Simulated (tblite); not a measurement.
Geometry relaxation, with input and output: C5H15NSi2 (part 1 of 3)

- system: C5H15NSi2
- method: GFN2-xTB geometry optimisation, gas phase (tblite 0.8.0)

It belongs to a series of runs on one base structure; here: constitutional isomer.

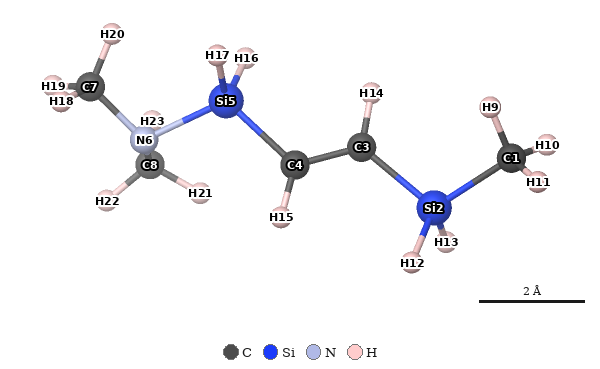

Fig. 1: The structure as given in the input (ball-and-stick view, seen at a tilt; atoms are numbered from 1 in the order of the input).

## Input
```
{"job": {"kind": "relax", "xc": "GFN2-xTB", "basis": "xTB"}, "charge": 0, "multiplicity": 1}
C      4.574400    -0.099600    -0.441800
Si     3.069600    -1.090200    -0.007600
C      1.575500    -0.074900    -0.321000
C      0.442700    -0.203300     0.367400
Si    -0.997300     0.855500    -0.023800
N     -2.567100     0.111100     0.446200
C     -3.575800     1.160300     0.431800
C     -2.844600    -0.937000    -0.477900
H      4.233500     0.973800    -0.445800
H      4.940800    -0.305300    -1.458200
H      5.363900    -0.143100     0.324300
H      3.046400    -1.543600     1.399500
H      2.930600    -2.283200    -0.844100
H      1.569600     0.684400    -1.118300
H      0.367700    -0.927500     1.172900
H     -1.079400     1.007300    -1.490200
H     -0.853100     2.185000     0.610800
H     -3.789600     1.388500     1.510500
H     -4.522200     0.847200    -0.044100
H     -3.211000     2.108000    -0.019700
H     -1.918600    -1.543000    -0.609500
H     -3.657600    -1.602900    -0.112600
H     -3.103100    -0.540400    -1.479600
```

The first line tells a small driver script what to run in tblite; the rest is the geometry in Å.

Machine: 1 CPU thread, shared host.

Launch command:
```bash
OMP_NUM_THREADS=1 python <driver script> task.json out
```

## Output
```
step      E/eV     max force
  0    -671.42428    2.013
  1    -671.62091    0.911
  2    -671.67200    0.551
  3    -671.71246    0.512
  4    -671.74784    0.418
  5    -671.77374    0.400
  6    -671.80264    0.389
  7    -671.83018    0.403
  8    -671.86098    0.432
  9    -671.89573    0.544
 10    -671.93090    0.602
 11    -671.96215    0.460
 12    -671.98779    0.349
 13    -672.00850    0.323
 14    -672.02367    0.231
 15    -672.03270    0.172
 16    -672.03931    0.168
 17    -672.04443    0.149
 18    -672.04744    0.102
 19    -672.04947    0.096
 20    -672.05129    0.083
 21    -672.05314    0.105
 22    -672.05515    0.103
 23    -672.05730    0.095
 24    -672.05946    0.098
 25    -672.06159    0.103
 26    -672.06371    0.118
 27    -672.06598    0.117
 28    -672.06856    0.106
 29    -672.07149    0.112
 30    -672.07483    0.125
 31    -672.07831    0.122
 32    -672.08137    0.113
 33    -672.08396    0.093
 34    -672.08654    0.117
 35    -672.08936    0.142
 36    -672.09224    0.133
 37    -672.09496    0.124
 38    -672.09763    0.137
 39    -672.10068    0.117
 40    -672.10403    0.121
 41    -672.10706    0.132
 42    -672.11028    0.103
 43    -672.11329    0.102
 44    -672.11567    0.112
 45    -672.11754    0.099
 46    -672.11947    0.143
 47    -672.12247    0.140
 48    -672.12520    0.119
 49    -672.12761    0.111
 50    -672.13017    0.116
 51    -672.13332    0.151
 52    -672.13705    0.145
 53    -672.14053    0.125
 54    -672.14278    0.124
 55    -672.14451    0.132
 56    -672.14697    0.119
 57    -672.15170    0.114
 58    -672.15464    0.103
 59    -672.15811    0.094
 60    -672.16053    0.100
 61    -672.16327    0.101
 62    -672.16676    0.117
 63    -672.17129    0.139
 64    -672.17595    0.169
 65    -672.18046    0.162
 66    -672.18450    0.159
 67    -672.18003    0.457
 68    -672.19078    0.127
 69    -672.19344    0.115
 70    -672.20180    0.155
 71    -672.20457    0.145
 72    -672.21085    0.118
 73    -672.21350    0.119
 74    -672.21534    0.113
 75    -672.21748    0.135
 76    -672.21903    0.090
 77    -672.22009    0.075
 78    -672.22085    0.071
 79    -672.22178    0.059
 80    -672.22261    0.069
 81    -672.22350    0.061
 82    -672.22430    0.066
 83    -672.22512    0.066
 84    -672.22604    0.057
 85    -672.22697    0.056
 86    -672.22765    0.043
 87    -672.22805    0.037
 88    -672.22836    0.043
 89    -672.22871    0.049
 90    -672.22916    0.051
 91    -672.22970    0.053
 92    -672.23028    0.049
 93    -672.23081    0.046
 94    -672.23125    0.044
 95    -672.23164    0.043
 96    -672.23209    0.047
 97    -672.23260    0.055
 98    -672.23319    0.047
 99    -672.23386    0.054
100    -672.23460    0.057
101    -672.23532    0.077
102    -672.23591    0.064
103    -672.23633    0.040
104    -672.23659    0.034
105    -672.23676    0.034
106    -672.23690    0.031
107    -672.23702    0.029
108    -672.23716    0.027
109    -672.23732    0.022
110    -672.23745    0.030
111    -672.23757    0.029
112    -672.23769    0.023
113    -672.23779    0.023
114    -672.23784    0.019
115    -672.23788    0.015
116    -672.23792    0.013
117    -672.23797    0.015
118    -672.23802    0.014
119    -672.23806    0.015
120    -672.23811    0.015
121    -672.23816    0.019
122    -672.23821    0.019
123    -672.23824    0.013
124    -672.23827    0.013
125    -672.23830    0.016
126    -672.23835    0.025
127    -672.23841    0.026
128    -672.23849    0.021
129    -672.23857    0.024
130    -672.23865    0.030
131    -672.23876    0.041
132    -672.23889    0.036
133    -672.23899    0.016
134    -672.23907    0.020
135    -672.23914    0.027
136    -672.23923    0.037
137    -672.23933    0.034
138    -672.23943    0.017
139    -672.23950    0.013
140    -672.23955    0.022
141    -672.23961    0.026
142    -672.23968    0.022
143    -672.23977    0.015
144    -672.23983    0.018
145    -672.23989    0.021
146    -672.23996    0.017
147    -672.24001    0.011
148    -672.24005    0.011
149    -672.24008    0.012
150    -672.24010    0.012
151    -672.24013    0.011
152    -672.24015    0.010
153    -672.24016    0.011
154    -672.24018    0.013
155    -672.24021    0.013
156    -672.24025    0.013
157    -672.24028    0.016
158    -672.24032    0.021
159    -672.24038    0.025
160    -672.24045    0.026
161    -672.24054    0.021
162    -672.24060    0.017
163    -672.24064    0.014
164    -672.24068    0.011
165    -672.24071    0.010
166    -672.24074    0.009
```

## Trajectory as extended XYZ (Å, eV, eV/Å), 21 of the 167 frames kept, from step=0 to step=166
```
23
Properties=species:S:1:pos:R:3:forces:R:3 step=0 energy=-671.42428
C     4.5744   -0.0996   -0.4418    0.4340   1.7460  -0.1170
Si    3.0696   -1.0902   -0.0076    0.0260  -1.3640   0.5510
C     1.5755   -0.0749   -0.3210   -0.9110   0.8180  -0.2740
C     0.4427   -0.2033    0.3674    0.3880  -0.5430   0.2410
Si   -0.9973    0.8555   -0.0238   -1.3530   0.3970   0.1690
N    -2.5671    0.1111    0.4462    1.3500   1.3960  -0.5290
C    -3.5758    1.1603    0.4318   -0.5150   0.4810   1.1960
C    -2.8446   -0.9370   -0.4779    0.0360  -1.1920  -0.5910
H     4.2335    0.9738   -0.4458    0.5070  -0.7920  -0.0880
H     4.9408   -0.3053   -1.4582    0.1300   0.0090   0.6590
H     5.3639   -0.1431    0.3243   -0.1750  -0.1970  -0.6730
H     3.0464   -1.5436    1.3995    0.0900   0.0970  -0.1240
H     2.9306   -2.2832   -0.8441    0.1160  -0.1970  -0.1150
H     1.5696    0.6844   -1.1183    0.1170  -0.3820   0.3300
H     0.3677   -0.9275    1.1729    0.1900   0.0390  -0.1200
H    -1.0794    1.0073   -1.4902    0.1370   0.2200  -0.0140
H    -0.8531    2.1850    0.6108   -0.1070  -0.2490  -0.0540
H    -3.7896    1.3885    1.5105   -0.0620  -0.0370  -0.7970
H    -4.5222    0.8472   -0.0441    0.5530   0.0970   0.1510
H    -3.2110    2.1080   -0.0197   -0.4910  -0.5960   0.0500
H    -1.9186   -1.5430   -0.6095   -0.6930   0.1470   0.1270
H    -3.6576   -1.6029   -0.1126    0.3670   0.4110  -0.2020
H    -3.1031   -0.5404   -1.4796   -0.1350  -0.3080   0.2240
23
Properties=species:S:1:pos:R:3:forces:R:3 step=8 energy=-671.86098
C     4.5606   -0.0462   -0.4318    0.2640   0.0170  -0.1010
Si    3.0661   -1.1563   -0.0052    0.3970  -0.0380   0.0790
C     1.5555   -0.1019   -0.2989    0.0640  -0.0620  -0.0850
C     0.4187   -0.2219    0.3741   -0.0680   0.0840  -0.0240
Si   -0.9881    0.9223   -0.0735   -0.2640   0.0570   0.1470
N    -2.5181    0.2073    0.3313   -0.1110   0.1660  -0.2580
C    -3.6081    1.1714    0.4767   -0.0920   0.0000  -0.1070
C    -2.8529   -0.9404   -0.4997   -0.0620  -0.0330   0.0680
H     4.3058    1.0186   -0.4618    0.0110  -0.3220   0.0790
H     4.9845   -0.3024   -1.3992   -0.1740   0.0130  -0.1500
H     5.3928   -0.1724    0.2569   -0.1570   0.0380   0.1850
H     3.0906   -1.5543    1.4183    0.0520  -0.0240  -0.1780
H     2.9936   -2.3580   -0.8709    0.0990   0.1470   0.1440
H     1.5893    0.6405   -1.0825    0.0610   0.0580  -0.1280
H     0.3887   -0.9489    1.1721   -0.2270  -0.0060   0.0430
H    -0.9894    1.1351   -1.5371    0.2060   0.1740   0.0270
H    -0.8948    2.2037    0.6461    0.0000  -0.1210  -0.0720
H    -3.8315    1.3803    1.5363    0.1640  -0.2150  -0.3370
H    -4.5086    0.7905   -0.0105    0.0230   0.0000   0.1760
H    -3.3605    2.1234   -0.0119   -0.1450  -0.1490   0.1710
H    -1.9749   -1.5870   -0.5866   -0.1210   0.1410   0.0280
H    -3.6597   -1.5306   -0.0547    0.0110   0.1350   0.0670
H    -3.1644   -0.6458   -1.5181    0.0690  -0.0620   0.2260
23
Properties=species:S:1:pos:R:3:forces:R:3 step=17 energy=-672.04443
C     4.6162   -0.0679   -0.4418   -0.0310  -0.0260   0.0260
Si    3.1223   -1.1692    0.0036    0.1270  -0.0190   0.0310
C     1.5689   -0.1550   -0.2992    0.0180  -0.0200  -0.0440
C     0.3955   -0.2097    0.3263   -0.0300   0.0350  -0.0410
Si   -0.9765    0.9959   -0.1322   -0.1300   0.0720   0.0080
N    -2.5396    0.3249    0.1211   -0.0380  -0.0560   0.0770
C    -3.6837    1.1549    0.4496    0.0180  -0.0160  -0.0290
C    -2.8986   -0.9325   -0.4877   -0.0060   0.0190   0.0100
H     4.3543    0.9869   -0.4370   -0.0210  -0.0100   0.0250
H     5.0040   -0.2986   -1.4314   -0.0220  -0.0140   0.0570
H     5.4277   -0.2014    0.2686    0.0010  -0.0250  -0.0520
H     3.1952   -1.5984    1.4043   -0.0080   0.0080   0.0560
H     3.1439   -2.3770   -0.8378   -0.0340   0.0150  -0.0160
H     1.6543    0.5756   -1.0952    0.0110   0.0520  -0.0850
H     0.2637   -0.9164    1.1362   -0.0050  -0.0110  -0.0120
H    -0.7510    1.3890   -1.5351    0.0360   0.0400  -0.0910
H    -0.9413    2.2086    0.6866    0.0140   0.0250   0.0930
H    -3.7877    1.2500    1.5364    0.0070   0.0030  -0.0830
H    -4.5950    0.7037    0.0536    0.0380   0.0470   0.0440
H    -3.5953    2.1531    0.0202    0.0300   0.0010   0.0490
H    -2.0328   -1.5922   -0.5101   -0.0120   0.0280  -0.0100
H    -3.6960   -1.4111    0.0863    0.0570  -0.0560   0.0050
H    -3.2534   -0.7861   -1.5160   -0.0170  -0.0940  -0.0160
23
Properties=species:S:1:pos:R:3:forces:R:3 step=25 energy=-672.06159
C     4.6167   -0.0792   -0.4275   -0.0560  -0.0240   0.0150
Si    3.1169   -1.1709    0.0236    0.0700   0.0020  -0.0210
C     1.5698   -0.1519   -0.3288    0.0410   0.0170  -0.0030
C     0.3880   -0.1849    0.2826    0.0100  -0.0380  -0.0010
Si   -0.9897    1.0246   -0.1483   -0.0520  -0.0350   0.0200
N    -2.5428    0.3221    0.1080   -0.0330  -0.0070   0.0070
C    -3.6820    1.1546    0.4479   -0.0030   0.0080  -0.0090
C    -2.8978   -0.9484   -0.4790    0.0410   0.0040  -0.0110
H     4.3454    0.9735   -0.4108    0.0510  -0.0070   0.0130
H     4.9840   -0.3072   -1.4257   -0.0300   0.0210   0.0520
H     5.4461   -0.2166    0.2619   -0.0540  -0.0170  -0.0330
H     3.1961   -1.5919    1.4306   -0.0520   0.0280  -0.0390
H     3.1344   -2.3668   -0.8360   -0.0270  -0.0160   0.0380
H     1.6746    0.5709   -1.1309    0.0260   0.0330  -0.0610
H     0.2467   -0.8895    1.0914   -0.0150  -0.0400   0.0510
H    -0.7328    1.4395   -1.5426   -0.0550   0.0780  -0.0180
H    -0.9452    2.1981    0.7347   -0.0190  -0.0300  -0.0210
H    -3.7848    1.2465    1.5335    0.0330  -0.0360  -0.0010
H    -4.6035    0.7207    0.0594    0.0410   0.0050  -0.0320
H    -3.5814    2.1575    0.0347   -0.0010   0.0100  -0.0070
H    -2.0187   -1.5868   -0.5134    0.0480  -0.0260   0.0180
H    -3.6728   -1.4488    0.1087    0.0720   0.0470   0.0560
H    -3.2720   -0.8380   -1.5047   -0.0360   0.0210  -0.0120
23
Properties=species:S:1:pos:R:3:forces:R:3 step=33 energy=-672.08396
C     4.6045   -0.0919   -0.4008   -0.0270  -0.0540  -0.0100
Si    3.0949   -1.1691    0.0343    0.0350  -0.0140   0.0040
C     1.5786   -0.1351   -0.3868   -0.0040  -0.0510  -0.0270
C     0.3848   -0.1670    0.2005   -0.0070   0.0410   0.0030
Si   -0.9945    1.0526   -0.1887   -0.0190   0.0550   0.0630
N    -2.5342    0.3302    0.0533    0.0080   0.0430  -0.0190
C    -3.6679    1.1480    0.4323   -0.0440   0.0180   0.0030
C    -2.8702   -0.9725   -0.4582    0.0260  -0.0380   0.0390
H     4.3726    0.9698   -0.3417    0.0220  -0.0710   0.0100
H     4.9264   -0.3055   -1.4167    0.0500   0.0740   0.0170
H     5.4472   -0.2833    0.2580   -0.0310  -0.0130  -0.0410
H     3.1340   -1.5542    1.4519   -0.0510   0.0170  -0.0190
H     3.0981   -2.3905   -0.7917    0.0200   0.0150   0.0470
H     1.7205    0.5643   -1.2058   -0.0790   0.0430   0.0250
H     0.2327   -0.8608    1.0207    0.0260  -0.0040  -0.0340
H    -0.7766    1.6171   -1.5348    0.0020  -0.0150  -0.0320
H    -0.9772    2.1434    0.7926    0.0540   0.0690   0.0130
H    -3.7581    1.1989    1.5216   -0.0170  -0.0520   0.0200
H    -4.5964    0.7427    0.0320    0.0230  -0.0640  -0.0430
H    -3.5663    2.1665    0.0617    0.0470   0.0120  -0.0240
H    -1.9683   -1.5759   -0.5205    0.0630  -0.0110  -0.0430
H    -3.5681   -1.4758    0.2137   -0.0610  -0.0110   0.0280
H    -3.3212   -0.9248   -1.4577   -0.0350   0.0100   0.0210
23
Properties=species:S:1:pos:R:3:forces:R:3 step=42 energy=-672.11028
C     4.5992   -0.1323   -0.3881   -0.0520  -0.0050   0.0320
Si    3.0490   -1.1652    0.0199    0.0770  -0.0060  -0.0210
C     1.5645   -0.1128   -0.4781    0.0220  -0.0470   0.0360
C     0.3763   -0.1259    0.1218   -0.0140   0.0440  -0.0240
Si   -0.9911    1.1264   -0.1994   -0.0220  -0.0200   0.0260
N    -2.5111    0.3513   -0.0205    0.0330   0.0460   0.0860
C    -3.6549    1.1207    0.4023   -0.0760   0.0280  -0.0290
C    -2.8227   -0.9965   -0.4127    0.0270  -0.0170   0.0310
H     4.4054    0.9261   -0.2285    0.0290  -0.0180   0.0170
H     4.9065   -0.2511   -1.4254   -0.0350  -0.0320   0.0850
H     5.4409   -0.4082    0.2421   -0.0270  -0.0210  -0.0670
H     2.9936   -1.4791    1.4593   -0.0030   0.0620  -0.0700
H     3.0873   -2.4476   -0.7031   -0.0100   0.0380  -0.0300
H     1.7141    0.6008   -1.2836   -0.0150  -0.0150   0.0460
H     0.2182   -0.8401    0.9255    0.0290   0.0490  -0.0450
H    -0.8338    1.7927   -1.5094    0.0520  -0.0530   0.0130
H    -0.9458    2.1598    0.8523    0.0230  -0.0240  -0.0520
H    -3.7724    1.0894    1.4916   -0.0340  -0.0290  -0.0260
H    -4.5640    0.7305   -0.0548   -0.0490   0.0070  -0.0270
H    -3.5418    2.1588    0.0990   -0.0180   0.0380   0.0440
H    -1.9030   -1.5586   -0.5505    0.0280  -0.0060  -0.0560
H    -3.4214   -1.4929    0.3560    0.0090  -0.0090   0.0700
H    -3.3976   -1.0192   -1.3467    0.0250  -0.0120  -0.0380
23
Properties=species:S:1:pos:R:3:forces:R:3 step=50 energy=-672.13017
C     4.5914   -0.1606   -0.3656   -0.0150  -0.0450  -0.0190
Si    3.0174   -1.1629   -0.0082    0.0160   0.0280   0.0530
C     1.5583   -0.0942   -0.5355   -0.0160  -0.0030  -0.0030
C     0.3720   -0.0939    0.0666   -0.0210  -0.0080   0.0240
Si   -0.9963    1.1631   -0.2050    0.0340   0.0070   0.0070
N    -2.5057    0.3659   -0.0288    0.0640   0.0800   0.0540
C    -3.6752    1.1028    0.3810   -0.0450   0.0110  -0.0330
C    -2.7745   -1.0089   -0.3604    0.0350   0.0330  -0.0280
H     4.4454    0.8905   -0.1256    0.0540  -0.0580  -0.0100
H     4.8644   -0.2303   -1.4147    0.0100   0.0520  -0.0060
H     5.4352   -0.5247    0.2133   -0.0170   0.0210  -0.0080
H     2.8926   -1.3849    1.4384    0.0250  -0.0620   0.0350
H     3.0772   -2.4702   -0.6828   -0.0310   0.0590  -0.0230
H     1.7192    0.6289   -1.3273    0.0000   0.0020  -0.0250
H     0.2109   -0.8119    0.8632    0.0280  -0.0300   0.0130
H    -0.8262    1.8581   -1.4942   -0.0180  -0.0330  -0.0600
H    -0.8997    2.1779    0.8595   -0.0490  -0.0140  -0.0090
H    -3.8542    0.9918    1.4575   -0.0460  -0.0210  -0.0470
H    -4.5580    0.7499   -0.1559   -0.0240  -0.0230  -0.0100
H    -3.5526    2.1600    0.1576    0.0410   0.0040   0.0630
H    -1.8484   -1.5309   -0.5901    0.0320   0.0370   0.0800
H    -3.2791   -1.5159    0.4696    0.0410   0.0010  -0.0120
H    -3.4190   -1.0726   -1.2434   -0.0970  -0.0370  -0.0350
23
Properties=species:S:1:pos:R:3:forces:R:3 step=58 energy=-672.15464
C     4.5977   -0.1850   -0.3632    0.0620   0.0430   0.0150
Si    3.0017   -1.1460   -0.0096    0.0380  -0.0030   0.0370
C     1.5515   -0.0774   -0.5447   -0.0210   0.0140  -0.0200
C     0.3673   -0.0856    0.0609   -0.0280   0.0150   0.0400
Si   -0.9968    1.1767   -0.2159    0.0090   0.0340   0.0370
N    -2.5077    0.3931   -0.0022    0.0200   0.0040   0.0370
C    -3.7094    1.0940    0.3665   -0.0770   0.0360  -0.0010
C    -2.7362   -0.9907   -0.3209    0.0050  -0.0750   0.0000
H     4.5042    0.8556   -0.0590    0.0340  -0.0510  -0.0070
H     4.8481   -0.1977   -1.4214   -0.0140   0.0030   0.0440
H     5.4357   -0.6152    0.1790   -0.0040   0.0310  -0.0470
H     2.8643   -1.3766    1.4365    0.0400  -0.0590  -0.0140
H     3.0477   -2.4330   -0.7135   -0.0310  -0.0530  -0.0220
H     1.7057    0.6372   -1.3436    0.0150   0.0490  -0.0320
H     0.2269   -0.8111    0.8537   -0.0480   0.0100   0.0560
H    -0.8058    1.8127   -1.5316   -0.0430   0.0060  -0.0540
H    -0.8989    2.2101    0.8274   -0.0370   0.0190  -0.0210
H    -3.9902    0.8932    1.4093    0.0460  -0.0230  -0.0550
H    -4.5442    0.7771   -0.2669    0.0120   0.0480  -0.0340
H    -3.5755    2.1664    0.2440    0.0310  -0.0330   0.0470
H    -1.7915   -1.4633   -0.5847   -0.0800  -0.0110  -0.0060
H    -3.1687   -1.5220    0.5373    0.0060   0.0420  -0.0630
H    -3.4307   -1.0855   -1.1683    0.0650  -0.0480   0.0640
23
Properties=species:S:1:pos:R:3:forces:R:3 step=66 energy=-672.18450
C     4.6262   -0.2040   -0.3550    0.0150   0.0300  -0.0520
Si    3.0005   -1.1368   -0.0224    0.0530  -0.0220   0.0650
C     1.5414   -0.0500   -0.5210    0.0140   0.0110   0.0670
C     0.3609   -0.0433    0.0955   -0.0330   0.0450   0.0010
Si   -1.0110    1.2037   -0.2320   -0.0300   0.0330   0.0120
N    -2.5058    0.4067    0.0380    0.0460  -0.0740  -0.0540
C    -3.7356    1.0856    0.3425    0.0330   0.0110   0.0100
C    -2.7003   -0.9854   -0.2669   -0.0320  -0.1430  -0.0610
H     4.5995    0.8193    0.0118   -0.0790  -0.0270   0.0250
H     4.8326   -0.1561   -1.4202   -0.0110   0.0040  -0.0430
H     5.4804   -0.6863    0.1123   -0.0740  -0.0710   0.0140
H     2.9088   -1.4681    1.4081   -0.0150   0.0470   0.0020
H     2.9816   -2.4122   -0.7550    0.0250   0.0150  -0.0750
H     1.6823    0.6594   -1.3314    0.0420  -0.0190   0.0480
H     0.1942   -0.7553    0.8977    0.0840   0.0400   0.0060
H    -0.8497    1.7391   -1.5958    0.0070   0.0500  -0.0350
H    -0.9554    2.2993    0.7495    0.0020  -0.0070  -0.0620
H    -4.1198    0.7458    1.3091   -0.1150  -0.0290   0.0050
H    -4.4924    0.8910   -0.4249   -0.0210  -0.0300   0.0040
H    -3.5792    2.1579    0.3909    0.0960   0.0480   0.0350
H    -1.7588   -1.4342   -0.5752    0.0080  -0.0140   0.1130
H    -3.0936   -1.5248    0.6040    0.0390   0.0290  -0.0200
H    -3.4113   -1.1247   -1.0905   -0.0550   0.0720  -0.0050
```

Cost: the GFN2-xTB geometry optimisation behind this (23 atoms in its input) took 1.7 s of wall time on one thread of Arm Neoverse V1, with a peak memory of 0.18 GiB. The machine was shared with other jobs.
